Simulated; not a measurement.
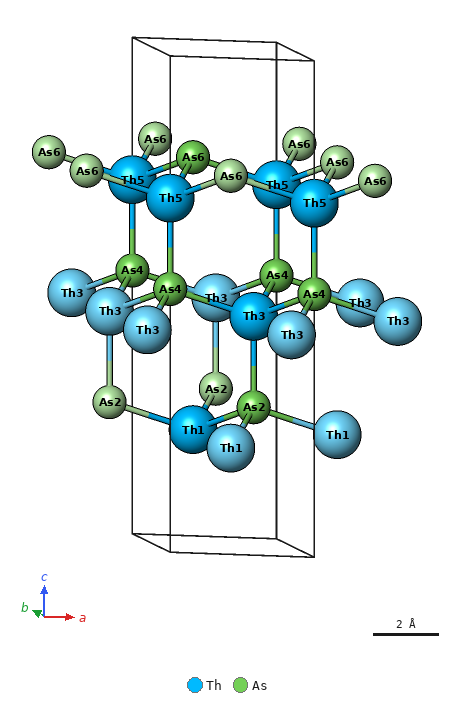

Figure 1. The input geometry (ball-and-stick view of the cell of the calculation, with the vacuum cut short, seen slightly off an axis; neighbours outside the cell are drawn fainter; atoms are numbered from 1 in the order of the input). Near neighbours in the crystal (not all of them lie inside the picture): Th has 3 As at 2.84 Å; As has 4 Th at 2.84 Å; Th has 4 As at 2.84 Å; As has 3 Th at 2.84 Å.

# Run report: ThAs, geometry relaxation (part 1 of 2)

- system: ThAs (slab, 6 atoms in the cell)
- method: DFT PBEsol, scalar-relativistic, plane waves, PAW, no spin polarisation

It belongs to a series of runs on one base structure; here: (1 1 1) slab, atoms relaxed. Figures and captions count atoms from 1; the log counts them from 0 in places.

**Input**
```yaml
crystal:
  lattice:
    - [4.6334024205, 0.0, 0.0]
    - [-2.3167012102, 4.0126442021, 0.0]
    - [0.0, 0.0, 23.5121037774]
  atoms:
    - { symbol: Th, position: [0.3333333333, 0.6666666667, 0.3189846417] }
    - { symbol: As, position: [0.6666666667, 0.3333333333, 0.3592102769] }
    - { symbol: Th, position: [0.6666666667, 0.3333333333, 0.4798871824] }
    - { symbol: As, position: [0.0, 0.0, 0.5201128176] }
    - { symbol: Th, position: [0.0, 0.0, 0.6407897231] }
    - { symbol: As, position: [0.3333333333, 0.6666666667, 0.6810153583] }
basis:
  ecutwfc: 420
kpoints:
  mp_grid: { grid: [9, 9, 1] }
hamiltonian:
  xc: pbesol
scf:
  occupations: { method: gaussian, width: 0.1 }
output:
  forces: true
  eigenvalues: true
  write_density: true
  write_potential: true
  elf: true
  volumetric_format: npy
relax:
  adjacent_minimum: "off"
  f_tol: 0.02
  max_steps: 60
efield:
  axis: 3
  dipole_correction: true
  ramp_width: 0.04
```

Machine: 2 threads of Intel Xeon @ 2.50GHz (Skylake/Cascade Lake), 16 GiB of memory available, shared host.

Launched with:
```bash
dft run input.yaml --threads 2 --pin off --max-ram 4096MiB --backend cpu --events-out ev --progress --plain --runs-dir out
```

**The program's output**
```
Engine: dft, x86_64-unknown-linux-gnu
Pseudopotentials: kind: paw
Pseudopotential: Th, paw, valence charge 12, recommended cutoff 420 eV (normal), Th.paw
Pseudopotential: As, paw, valence charge 15, recommended cutoff 420 eV (normal), As.paw
Functional definition: PBEsol
  exchange = pbesol_x
  correlation = pbesol_c
Crystal: 6 atoms, lattice volume = 437.142 Å³
Basis set: ecut = 420 eV, 8593 PW (Γ), exchange–correlation on 64×64×320 points (8 copies of the dense FFT grid, shifted against one another)
Bands: 49, of which v1, the nominal top of the filled ones, is band 41 counted from 1 (40 counted from 0)
Symmetry: 6 space group operations
Space group: P3m1 (ITA 156), of the structure as read, at distance tolerance 7.6e-5 Å
k-points: 12 of 81 (time reversal used)
Non-local potential: Th, projectors of the file, l = 0: 3, l = 1: 2, l = 2: 2, l = 3: 3
Non-local potential: As, projectors of the file, l = 0: 2, l = 1: 2, l = 2: 3, l = 3: 1
PAW form: soft (Blöchl's): semilocal exchange-correlation on the pseudo side does not see the compensation charge
PAW frozen core: Th, regenerated for the run's functional, and the local potential with it (the file was generated under x = pbe(κ = 0.804, μ = 0.2195149727645171), c = pbe(β = 0.06672455060314922))
PAW frozen core: As, regenerated for the run's functional, and the local potential with it (the file was generated under x = pbe(κ = 0.804, μ = 0.2195149727645171), c = pbe(β = 0.06672455060314922))
PAW one-centre angular grid: Th, 590 points (default); XC on 64 Gauss nodes
PAW one-centre angular grid: As, 590 points (default); XC on 64 Gauss nodes
Initial density: superposition of atomic densities (neutral atoms: chi_scale 0, normalization atom), corrected by the library's trained network
Initial wavefunctions: pseudopotential atomic-orbital guess
Functional: x = pbesol(κ = 0.804, μ = 0.12345679012345678), c = pbesol(β = 0.046)
SCF iter   1: F=—  HF=-53608.525326 eV  |F-HF|=—  |Δ(HF+E_count)|=         —  Δρ=3.45e-3  dr2=7.38e-1  ethr=1.77e-3  p=-0.107 e·Å  D=-4.45e-2 V/Å  ΔV_dip=1.05 eV  dr2_dipole=3.73e-1  V_vac-E_F(+/−)=4.53/3.49 eV  ⟨swp⟩=8.8  Hψ=2591  notcnv=0
efield: sawtooth ramp at fractional position 0.9800 (placed from the atoms, in the widest stretch of the axis that holds none; the zero of the levels goes with the place), width 0.0400; the density the first Hamiltonian is built on has a dipole p = -0.107 e·Å; the dipole correction subtracts the counter field D = -4.45e-2 V/Å, which shifts the + side's vacuum level by +1.05 eV against the − side's; the planar-averaged density in the ramp window peaks in size at 6.3e-5 e/Å³
preconditioner: auto → LDOS  [metal: Δε(μ)=0.031 eV  Ē_g=4.831 eV  σ=0.100 eV  W_gap=0.17  n_scr=80 (ndim 8)  ℏωp=9.2 eV  f_vac=0.469  D(μ)=6.85/eV (n_scr^D=42)  β→1.0]
SCF iter   2: F=—  HF=-53608.504591 eV  |F-HF|=—  |Δ(HF+E_count)|=   2.07e-2  Δρ=1.29e-3  dr2=1.56e-2  ethr=9.12e-4  p=-0.131 e·Å  D=-5.41e-2 V/Å  ΔV_dip=1.27 eV  dr2_dipole=2.47e-3  V_vac-E_F(+/−)=4.59/3.32 eV  ⟨swp⟩=3.8  Hψ=830  notcnv=0  defer=29
SCF iter   3: F=—  HF=-53608.505022 eV  |F-HF|=—  |Δ(HF+E_count)|=   4.32e-4  Δρ=6.94e-4  dr2=1.34e-2  ethr=1.93e-5  p=-0.121 e·Å  D=-5.03e-2 V/Å  ΔV_dip=1.18 eV  dr2_dipole=7.92e-3  V_vac-E_F(+/−)=4.50/3.32 eV  ⟨swp⟩=3.0  Hψ=1157  notcnv=0  defer=29
SCF iter   4: F=—  HF=-53608.503960 eV  |F-HF|=—  |Δ(HF+E_count)|=   1.06e-3  Δρ=2.42e-4  dr2=1.11e-3  ethr=1.66e-5  p=-0.128 e·Å  D=-5.30e-2 V/Å  ΔV_dip=1.25 eV  dr2_dipole=1.43e-4  V_vac-E_F(+/−)=4.55/3.30 eV  ⟨swp⟩=2.4  Hψ=1027  notcnv=0  defer=27
SCF iter   5: F=—  HF=-53608.503990 eV  |F-HF|=—  |Δ(HF+E_count)|=   2.98e-5  Δρ=8.77e-5  dr2=7.44e-5  ethr=1.38e-6  p=-0.127 e·Å  D=-5.27e-2 V/Å  ΔV_dip=1.24 eV  dr2_dipole=1.28e-5  V_vac-E_F(+/−)=4.54/3.30 eV  ⟨swp⟩=2.0  Hψ=1042  notcnv=0  defer=27
SCF iter   6: F=—  HF=-53608.504009 eV  |F-HF|=—  |Δ(HF+E_count)|=   1.86e-5  Δρ=3.75e-5  dr2=3.41e-5  ethr=1.23e-8  p=-0.128 e·Å  D=-5.28e-2 V/Å  ΔV_dip=1.24 eV  dr2_dipole=9.44e-6  V_vac-E_F(+/−)=4.54/3.30 eV  ⟨swp⟩=35.6  Hψ=8074  notcnv=0
iter 7 did not close the SCF: its close was put off until two iterations running show no level that it waits for move by more than its bar (scf_convergence_deferred on its scf_iter line)
SCF iter   7: F=-53608.504006 eV  HF=-53608.504010 eV  |F-HF|=4.36e-6  |Δ(HF+E_count)|=   1.31e-6  Δρ=1.50e-5  dr2=4.85e-6  ethr=1.23e-8  p=-0.128 e·Å  D=-5.29e-2 V/Å  ΔV_dip=1.24 eV  dr2_dipole=1.06e-6  V_vac-E_F(+/−)=4.55/3.30 eV  ⟨swp⟩=18.8  Hψ=5655  notcnv=0
SCF iter   8: F=-53608.504010 eV  HF=-53608.504010 eV  |F-HF|=3.47e-7  |Δ(HF+E_count)|=   2.88e-8  Δρ=6.00e-6  dr2=7.61e-7  ethr=5.99e-9  p=-0.128 e·Å  D=-5.29e-2 V/Å  ΔV_dip=1.24 eV  dr2_dipole=3.72e-9  V_vac-E_F(+/−)=4.54/3.30 eV  ⟨swp⟩=16.2  Hψ=5107  notcnv=0
SCF 1 converged in 8 iterations: F = -53608.504010 eV  dr2 = 7.61e-7
  greatest PAW one-centre occupation: 0.999 electrons in one spin orbital (limit 2), on the As atom at site 1 (counted from 0), in its partial waves of l = 2
relax step   1: F+E_penalty+E_count = -53608.50400982 eV  Δ(F+E_penalty+E_count) = +0.000e0 eV  max|allowed force component| = 6.309e-1 eV/Å  Δτ_max = 0.0000 Å  (8 SCF iters, dr2 threshold 1.00e-5 eV, accepted)
Initial density: handed on by an earlier stage of this run
Initial wavefunctions: those handed on with the density
iter 1 solved again at ethr=6.41e-4 eV; its pass at ethr=3.10e-3 eV (dr2=5.19e-1 eV) is discarded
SCF iter   1: F=—  HF=-53608.648618 eV  |F-HF|=—  |Δ(HF+E_count)|=         —  Δρ=4.43e-3  dr2=5.40e-1  ethr=6.41e-4  p=-0.128 e·Å  D=-5.29e-2 V/Å  ΔV_dip=1.24 eV  dr2_dipole=1.95e-1  V_vac-E_F(+/−)=4.53/3.28 eV  ⟨swp⟩=1.3  Hψ=2453  notcnv=0  defer=18
efield: sawtooth ramp at fractional position 0.9800 (handed on by an earlier solve), width 0.0400; the density the first Hamiltonian is built on has a dipole p = -0.128 e·Å; the dipole correction subtracts the counter field D = -5.29e-2 V/Å, which shifts the + side's vacuum level by +1.24 eV against the − side's; the planar-averaged density in the ramp window peaks in size at 8.4e-6 e/Å³
preconditioner: auto → LDOS  [metal: Δε(μ)=0.031 eV  Ē_g=4.848 eV  σ=0.100 eV  W_gap=0.17  n_scr=80 (ndim 8)  ℏωp=9.2 eV  f_vac=0.483  D(μ)=7.26/eV (n_scr^D=42)  β→1.0]
SCF iter   2: F=—  HF=-53608.617233 eV  |F-HF|=—  |Δ(HF+E_count)|=   3.14e-2  Δρ=1.66e-3  dr2=2.49e-2  ethr=6.41e-4  p=-0.098 e·Å  D=-4.07e-2 V/Å  ΔV_dip=0.96 eV  dr2_dipole=5.19e-4  V_vac-E_F(+/−)=4.13/3.18 eV  ⟨swp⟩=4.8  Hψ=1176  notcnv=0  defer=19
SCF iter   3: F=—  HF=-53608.614056 eV  |F-HF|=—  |Δ(HF+E_count)|=   3.18e-3  Δρ=6.28e-4  dr2=7.04e-3  ethr=3.08e-5  p=-0.110 e·Å  D=-4.56e-2 V/Å  ΔV_dip=1.07 eV  dr2_dipole=1.61e-3  V_vac-E_F(+/−)=4.28/3.21 eV  ⟨swp⟩=2.4  Hψ=1161  notcnv=0  defer=19
SCF iter   4: F=—  HF=-53608.612986 eV  |F-HF|=—  |Δ(HF+E_count)|=   1.07e-3  Δρ=1.98e-4  dr2=7.81e-4  ethr=8.69e-6  p=-0.105 e·Å  D=-4.35e-2 V/Å  ΔV_dip=1.02 eV  dr2_dipole=1.72e-4  V_vac-E_F(+/−)=4.23/3.21 eV  ⟨swp⟩=2.0  Hψ=1030  notcnv=0  defer=19
SCF iter   5: F=—  HF=-53608.612976 eV  |F-HF|=—  |Δ(HF+E_count)|=   9.98e-6  Δρ=7.33e-5  dr2=6.95e-5  ethr=9.64e-7  p=-0.105 e·Å  D=-4.33e-2 V/Å  ΔV_dip=1.02 eV  dr2_dipole=8.71e-6  V_vac-E_F(+/−)=4.23/3.21 eV  ⟨swp⟩=3.0  Hψ=1158  notcnv=0  defer=19
SCF iter   6: F=-53608.612967 eV  HF=-53608.612981 eV  |F-HF|=1.41e-5  |Δ(HF+E_count)|=   5.50e-6  Δρ=3.36e-5  dr2=2.20e-5  ethr=3.07e-8  p=-0.104 e·Å  D=-4.31e-2 V/Å  ΔV_dip=1.01 eV  dr2_dipole=2.09e-7  V_vac-E_F(+/−)=4.23/3.22 eV  ⟨swp⟩=37.1  Hψ=8202  notcnv=0
SCF 2 converged in 6 iterations: F = -53608.612967 eV  dr2 = 2.20e-5
relax step   2: F+E_penalty+E_count = -53608.61296738 eV  Δ(F+E_penalty+E_count) = -1.090e-1 eV  max|allowed force component| = 4.751e-1 eV/Å  Δτ_max = 0.1949 Å  (6 SCF iters, dr2 threshold 2.49e-5 eV, accepted)
SCF iter   1: F=—  HF=-53608.639415 eV  |F-HF|=—  |Δ(HF+E_count)|=         —  Δρ=2.54e-3  dr2=2.04e-1  ethr=1.79e-3  p=-0.104 e·Å  D=-4.31e-2 V/Å  ΔV_dip=1.01 eV  dr2_dipole=8.98e-2  V_vac-E_F(+/−)=4.26/3.25 eV  ⟨swp⟩=5.7  Hψ=1338  notcnv=0  defer=18
efield: sawtooth ramp at fractional position 0.9800 (handed on by an earlier solve), width 0.0400; the density the first Hamiltonian is built on has a dipole p = -0.104 e·Å; the dipole correction subtracts the counter field D = -4.31e-2 V/Å, which shifts the + side's vacuum level by +1.01 eV against the − side's; the planar-averaged density in the ramp window peaks in size at 4.4e-6 e/Å³
preconditioner: auto → LDOS  [metal: Δε(μ)=0.055 eV  Ē_g=4.889 eV  σ=0.100 eV  W_gap=0.28  n_scr=80 (ndim 8)  ℏωp=9.2 eV  f_vac=0.491  D(μ)=6.30/eV (n_scr^D=30)  β→1.0]
SCF iter   2: F=—  HF=-53608.634078 eV  |F-HF|=—  |Δ(HF+E_count)|=   5.34e-3  Δρ=9.55e-4  dr2=1.93e-2  ethr=2.51e-4  p=-0.119 e·Å  D=-4.94e-2 V/Å  ΔV_dip=1.16 eV  dr2_dipole=2.25e-4  V_vac-E_F(+/−)=4.28/3.11 eV  ⟨swp⟩=2.3  Hψ=819  notcnv=0  defer=16
SCF iter   3: F=—  HF=-53608.632540 eV  |F-HF|=—  |Δ(HF+E_count)|=   1.54e-3  Δρ=4.58e-4  dr2=3.69e-3  ethr=2.38e-5  p=-0.125 e·Å  D=-5.16e-2 V/Å  ΔV_dip=1.21 eV  dr2_dipole=3.36e-6  V_vac-E_F(+/−)=4.39/3.18 eV  ⟨swp⟩=2.5  Hψ=747  notcnv=0  defer=16
SCF iter   4: F=—  HF=-53608.632074 eV  |F-HF|=—  |Δ(HF+E_count)|=   4.66e-4  Δρ=1.10e-4  dr2=2.95e-4  ethr=4.55e-6  p=-0.119 e·Å  D=-4.94e-2 V/Å  ΔV_dip=1.16 eV  dr2_dipole=5.45e-5  V_vac-E_F(+/−)=4.35/3.19 eV  ⟨swp⟩=2.5  Hψ=732  notcnv=0  defer=16
SCF iter   5: F=—  HF=-53608.632070 eV  |F-HF|=—  |Δ(HF+E_count)|=   3.92e-6  Δρ=4.84e-5  dr2=4.77e-5  ethr=3.64e-7  p=-0.119 e·Å  D=-4.94e-2 V/Å  ΔV_dip=1.16 eV  dr2_dipole=4.09e-6  V_vac-E_F(+/−)=4.36/3.20 eV  ⟨swp⟩=2.1  Hψ=721  notcnv=0  defer=16
SCF iter   6: F=-53608.632067 eV  HF=-53608.632071 eV  |F-HF|=3.67e-6  |Δ(HF+E_count)|=   2.63e-7  Δρ=1.75e-5  dr2=5.78e-6  ethr=1.74e-8  p=-0.119 e·Å  D=-4.92e-2 V/Å  ΔV_dip=1.16 eV  dr2_dipole=1.21e-6  V_vac-E_F(+/−)=4.36/3.20 eV  ⟨swp⟩=35.2  Hψ=7643  notcnv=0
SCF 3 converged in 6 iterations: F = -53608.632067 eV  dr2 = 5.78e-6
  greatest PAW one-centre occupation: 0.999 electrons in one spin orbital (limit 2), on the As atom at site 5 (counted from 0), in its partial waves of l = 2
relax step   3: F+E_penalty+E_count = -53608.63206700 eV  Δ(F+E_penalty+E_count) = -1.910e-2 eV  max|allowed force component| = 4.443e-2 eV/Å  Δτ_max = 0.1040 Å  (6 SCF iters, dr2 threshold 1.41e-5 eV, accepted)
SCF iter   1: F=—  HF=-53608.634145 eV  |F-HF|=—  |Δ(HF+E_count)|=         —  Δρ=7.86e-4  dr2=1.57e-2  ethr=2.45e-4  p=-0.119 e·Å  D=-4.92e-2 V/Å  ΔV_dip=1.16 eV  dr2_dipole=9.16e-4  V_vac-E_F(+/−)=4.35/3.20 eV  ⟨swp⟩=3.5  Hψ=1129  notcnv=0  defer=19
efield: sawtooth ramp at fractional position 0.9800 (handed on by an earlier solve), width 0.0400; the density the first Hamiltonian is built on has a dipole p = -0.119 e·Å; the dipole correction subtracts the counter field D = -4.92e-2 V/Å, which shifts the + side's vacuum level by +1.16 eV against the − side's; the planar-averaged density in the ramp window peaks in size at 3.6e-6 e/Å³
preconditioner: auto → LDOS  [metal: Δε(μ)=0.015 eV  Ē_g=4.905 eV  σ=0.100 eV  W_gap=0.09  n_scr=80 (ndim 8)  ℏωp=9.2 eV  f_vac=0.487  D(μ)=6.24/eV (n_scr^D=30)  β→1.0]
SCF iter   2: F=—  HF=-53608.633122 eV  |F-HF|=—  |Δ(HF+E_count)|=   1.02e-3  Δρ=4.06e-4  dr2=3.28e-3  ethr=1.94e-5  p=-0.118 e·Å  D=-4.88e-2 V/Å  ΔV_dip=1.15 eV  dr2_dipole=7.76e-5  V_vac-E_F(+/−)=4.38/3.23 eV  ⟨swp⟩=2.0  Hψ=848  notcnv=0  defer=19
SCF iter   3: F=—  HF=-53608.632829 eV  |F-HF|=—  |Δ(HF+E_count)|=   2.93e-4  Δρ=1.29e-4  dr2=4.75e-4  ethr=4.04e-6  p=-0.117 e·Å  D=-4.85e-2 V/Å  ΔV_dip=1.14 eV  dr2_dipole=6.77e-10  V_vac-E_F(+/−)=4.35/3.21 eV  ⟨swp⟩=2.0  Hψ=731  notcnv=0  defer=19
SCF iter   4: F=—  HF=-53608.632802 eV  |F-HF|=—  |Δ(HF+E_count)|=   2.67e-5  Δρ=5.16e-5  dr2=5.25e-5  ethr=5.87e-7  p=-0.118 e·Å  D=-4.90e-2 V/Å  ΔV_dip=1.15 eV  dr2_dipole=8.71e-8  V_vac-E_F(+/−)=4.36/3.21 eV  ⟨swp⟩=2.0  Hψ=696  notcnv=0  defer=19
SCF iter   5: F=—  HF=-53608.632922 eV  |F-HF|=—  |Δ(HF+E_count)|=   1.20e-4  Δρ=2.40e-5  dr2=1.17e-5  ethr=6.49e-8  p=-0.118 e·Å  D=-4.90e-2 V/Å  ΔV_dip=1.15 eV  dr2_dipole=7.76e-7  V_vac-E_F(+/−)=4.36/3.21 eV  ⟨swp⟩=2.5  Hψ=720  notcnv=0  defer=19
SCF iter   6: F=—  HF=-53608.632922 eV  |F-HF|=—  |Δ(HF+E_count)|=   3.35e-7  Δρ=1.22e-5  dr2=2.83e-6  ethr=1.45e-8  p=-0.119 e·Å  D=-4.91e-2 V/Å  ΔV_dip=1.16 eV  dr2_dipole=4.16e-8  V_vac-E_F(+/−)=4.36/3.21 eV  ⟨swp⟩=2.0  Hψ=706  notcnv=0  defer=19
SCF iter   7: F=—  HF=-53608.632922 eV  |F-HF|=—  |Δ(HF+E_count)|=   1.92e-7  Δρ=5.37e-6  dr2=5.08e-7  ethr=3.49e-9  p=-0.119 e·Å  D=-4.91e-2 V/Å  ΔV_dip=1.16 eV  dr2_dipole=9.75e-8  V_vac-E_F(+/−)=4.36/3.21 eV  ⟨swp⟩=2.2  Hψ=683  notcnv=0  defer=19
SCF iter   8: F=-53608.632922 eV  HF=-53608.632922 eV  |F-HF|=3.18e-8  |Δ(HF+E_count)|=   6.55e-8  Δρ=1.95e-6  dr2=7.61e-8  ethr=1.23e-10  p=-0.119 e·Å  D=-4.92e-2 V/Å  ΔV_dip=1.16 eV  dr2_dipole=4.33e-10  V_vac-E_F(+/−)=4.36/3.20 eV  ⟨swp⟩=29.5  Hψ=5607  notcnv=0
SCF 4 converged in 8 iterations: F = -53608.632922 eV  dr2 = 7.61e-8
  Residual-converged pass: ⟨swp⟩=1.0  Hψ=636  notcnv=0  max |occ|·‖R‖ = 7.1e-9 eV (tolerance 1.0e-8 eV)  dr2=7.61e-8  dr2_onsite=1.55e-9  max |Δocc| = 5.0e-11
relax step   4: F+E_penalty+E_count = -53608.63292215 eV  Δ(F+E_penalty+E_count) = -8.551e-4 eV  max|allowed force component| = 2.171e-2 eV/Å  Δτ_max = 0.0348 Å  (8 SCF iters, accepted)
SCF iter   1: F=—  HF=-53608.632953 eV  |F-HF|=—  |Δ(HF+E_count)|=         —  Δρ=1.46e-4  dr2=8.51e-4  ethr=6.59e-6  p=-0.119 e·Å  D=-4.92e-2 V/Å  ΔV_dip=1.16 eV  dr2_dipole=2.42e-4  V_vac-E_F(+/−)=4.36/3.20 eV  ⟨swp⟩=2.6  Hψ=1049  notcnv=0  defer=1
efield: sawtooth ramp at fractional position 0.9800 (handed on by an earlier solve), width 0.0400; the density the first Hamiltonian is built on has a dipole p = -0.119 e·Å; the dipole correction subtracts the counter field D = -4.92e-2 V/Å, which shifts the + side's vacuum level by +1.16 eV against the − side's; the planar-averaged density in the ramp window peaks in size at 3.7e-6 e/Å³
preconditioner: auto → LDOS  [metal: Δε(μ)=0.014 eV  Ē_g=4.902 eV  σ=0.100 eV  W_gap=0.08  n_scr=80 (ndim 8)  ℏωp=9.2 eV  f_vac=0.487  D(μ)=6.39/eV (n_scr^D=30)  β→1.0]
SCF iter   2: F=—  HF=-53608.632911 eV  |F-HF|=—  |Δ(HF+E_count)|=   4.24e-5  Δρ=7.01e-5  dr2=6.38e-5  ethr=1.05e-6  p=-0.119 e·Å  D=-4.92e-2 V/Å  ΔV_dip=1.16 eV  dr2_dipole=8.38e-6  V_vac-E_F(+/−)=4.36/3.20 eV  ⟨swp⟩=2.0  Hψ=810  notcnv=0  defer=1
SCF iter   3: F=—  HF=-53608.633030 eV  |F-HF|=—  |Δ(HF+E_count)|=   1.20e-4  Δρ=3.19e-5  dr2=3.34e-5  ethr=7.88e-8  p=-0.118 e·Å  D=-4.90e-2 V/Å  ΔV_dip=1.15 eV  dr2_dipole=1.74e-6  V_vac-E_F(+/−)=4.36/3.20 eV  ⟨swp⟩=2.0  Hψ=1026  notcnv=0  defer=1
SCF iter   4: F=—  HF=-53608.633028 eV  |F-HF|=—  |Δ(HF+E_count)|=   2.32e-6  Δρ=1.47e-5  dr2=8.38e-6  ethr=4.12e-8  p=-0.118 e·Å  D=-4.91e-2 V/Å  ΔV_dip=1.15 eV  dr2_dipole=1.77e-6  V_vac-E_F(+/−)=4.36/3.20 eV  ⟨swp⟩=2.0  Hψ=618  notcnv=0  defer=1
SCF iter   5: F=—  HF=-53608.633028 eV  |F-HF|=—  |Δ(HF+E_count)|=   3.84e-7  Δρ=6.00e-6  dr2=1.21e-6  ethr=1.03e-8  p=-0.118 e·Å  D=-4.90e-2 V/Å  ΔV_dip=1.15 eV  dr2_dipole=1.15e-7  V_vac-E_F(+/−)=4.36/3.20 eV  ⟨swp⟩=1.7  Hψ=610  notcnv=0  defer=1
SCF iter   6: F=—  HF=-53608.633028 eV  |F-HF|=—  |Δ(HF+E_count)|=   7.70e-9  Δρ=2.72e-6  dr2=1.36e-7  ethr=1.49e-9  p=-0.118 e·Å  D=-4.90e-2 V/Å  ΔV_dip=1.15 eV  dr2_dipole=2.01e-8  V_vac-E_F(+/−)=4.36/3.20 eV  ⟨swp⟩=2.6  Hψ=715  notcnv=0  defer=1
SCF iter   7: F=-53608.633028 eV  HF=-53608.633028 eV  |F-HF|=6.09e-9  |Δ(HF+E_count)|=   1.92e-8  Δρ=1.11e-6  dr2=1.46e-8  ethr=1.23e-10  p=-0.118 e·Å  D=-4.90e-2 V/Å  ΔV_dip=1.15 eV  dr2_dipole=1.54e-10  V_vac-E_F(+/−)=4.36/3.20 eV  ⟨swp⟩=23.8  Hψ=5008  notcnv=0
SCF 5 converged in 7 iterations: F = -53608.633028 eV  dr2 = 1.46e-8
relax step   5: F+E_penalty+E_count = -53608.63302766 eV  Δ(F+E_penalty+E_count) = -1.055e-4 eV  max|allowed force component| = 3.083e-3 eV/Å  Δτ_max = 0.0061 Å  (7 SCF iters, accepted)
```

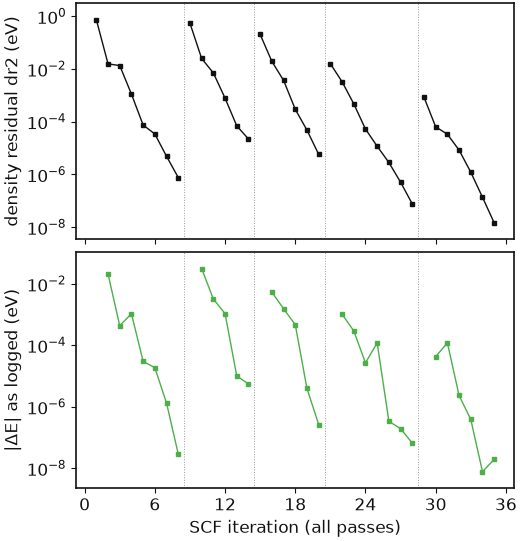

Figure 2. Convergence of the self-consistent field: density residual dr2 and size of the energy change against the SCF iteration. The dotted lines part the SCF passes of the relaxation: geometry steps, rejected trials and re-solves on a re-selected basis. The 5 passes take 6 to 8 iterations each, 35 in all.

Timing: the PBEsol relaxation behind this (6 atoms in its input) took 89 s of wall time on 2 threads of Intel Xeon Platinum 8259CL (Skylake/Cascade Lake). The machine was shared, and the program was a development build.
